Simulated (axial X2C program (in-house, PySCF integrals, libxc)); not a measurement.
# Relativistic diatomic calculation for CoBe

- system: CoBe, single determinant with M_S = 1/2 and |Λ| = 2 (not the lowest found).
- method: PBE0, spin-free X2C-1e, Co dyall-cv3z, Be dyall-cv3z (cores contracted) (axial X2C program (in-house, PySCF integrals, libxc))

The input:
```
{"zs": [27, 4], "q": 0, "bas": ["dyall-cv3z", "dyall-cv3z"], "levels": ["PBE0", "HF", "LDA"], "cc": true, "r0": 2.13, "thr": -2.0, "nmax": 90, "npts": 10, "nst": 2, "ntry": 6}
```

The line is the task of a batch: nuclear charges, charge, bases, the levels to run, a first guess of the distance and further settings. This report covers PBE0 without spin-orbit coupling. The log is that of the reference distance 2.123 Å.

Launched within a batch (the task file carries these settings):
```bash
python <driver script> task.json out
```

The program's output:
```
spin-free X2C-1e  PBE0
basis functions 162  fitting functions 847  grid points 5079
iter        total energy     max residual
   1      -1407.699035465     1.49e-01
   2      -1407.713944641     1.44e-03
   3      -1407.713953329     9.41e-04
   4      -1407.713956685     4.74e-04
   5      -1407.713957362     2.38e-04
   6      -1407.713957828     1.49e-05
   7      -1407.713957836     7.50e-06
converged
one-electron -2003.65833831  Coulomb 631.60629040  exact exchange -15.31150660  xc functional -47.27039333  nuclear repulsion 26.91999000
```

The points of the curve:

| R (Å) | E (hartree) | dipole (D; origin at the first atom, positive when the second is positive) | highest filled (eV) | lowest empty (eV) |
| --- | --- | --- | --- | --- |
| 1.847 | −1407.703920 | −1.78 | −4.49 | −1.90 |
| 1.932 | −1407.709881 | −1.64 | −4.53 | −1.98 |
| 1.996 | −1407.712478 | −1.56 | −4.56 | −2.04 |
| 2.059 | −1407.713756 | −1.48 | −4.58 | −2.09 |
| 2.123 | −1407.713958 | −1.41 | −4.61 | −2.14 |
| 2.197 | −1407.713118 | −1.32 | −4.64 | −2.20 |
| 2.272 | −1407.711397 | −1.22 | −4.66 | −2.27 |
| 2.367 | −1407.708269 | −1.10 | −4.69 | −2.35 |
| 2.484 | −1407.703580 | −0.95 | −4.72 | −2.44 |

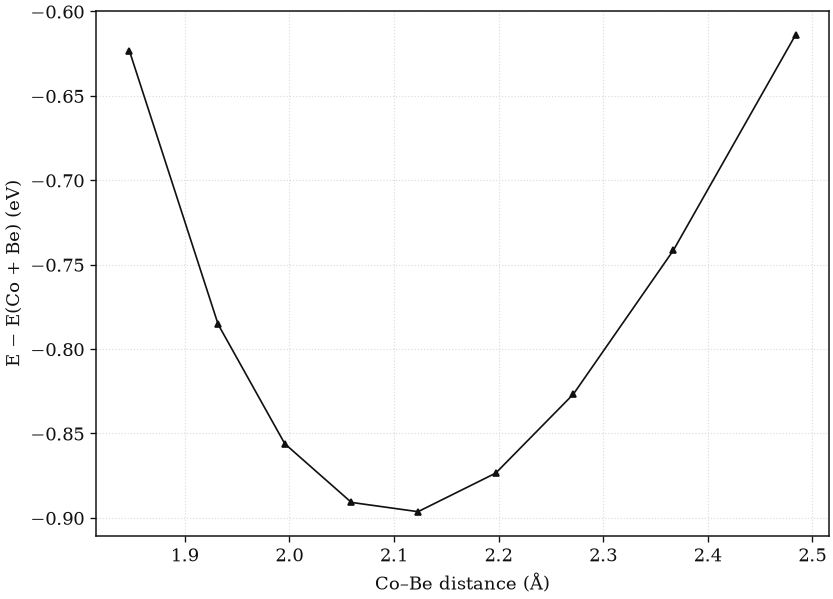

**Figure 1.** Energy at 9 bond lengths, for one set of occupations held fixed; the line joins the points. A polynomial of degree 6 through 9 points gives rₑ = 2.104 Å, ωₑ = 463.0 cm⁻¹, ωₑxₑ = 3.5 cm⁻¹ and Bₑ = 0.4871 cm⁻¹. The minimum lies 0.90 eV below Co + Be, each computed as one determinant at the same level.

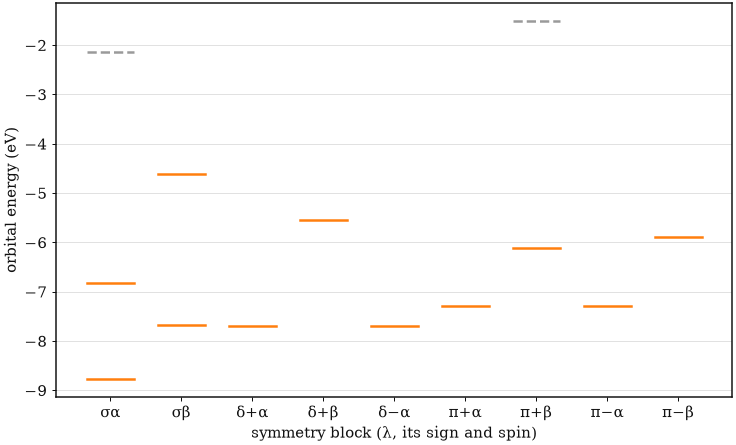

**Figure 2.** Orbital energies near the frontier at 2.12 Å, filled (solid) and empty (dashed); a label such as π−α means λ = −1 and α spin. The highest filled orbital (σβ; 56 % Be p, 20 % Co s) lies at −4.61 eV, the lowest empty one (σα; 36 % Co p, 24 % Be p) at −2.14 eV.

Summary:

| quantity | value |
| --- | --- |
| outcome | converged |
| bond length rₑ | 2.104 Å |
| ωₑ | 463.0 cm⁻¹ |
| energy at the minimum | −1407.71400 hartree |
| depth below the fragments | 0.90 eV |
| largest ⟨S²⟩ along the curve | 1.78 |
| hardware | 1 thread of Arm Neoverse V2, 24 GiB of memory available, shared host |
| wall time | 4.1 s |
| peak memory | 0.66 GiB |

Remarks:

⟨S²⟩ reaches 1.78 where a pure state of this multiplicity has 0.75, so the determinant is spin-contaminated. Caveats: 9 of the 10 points asked for were kept.
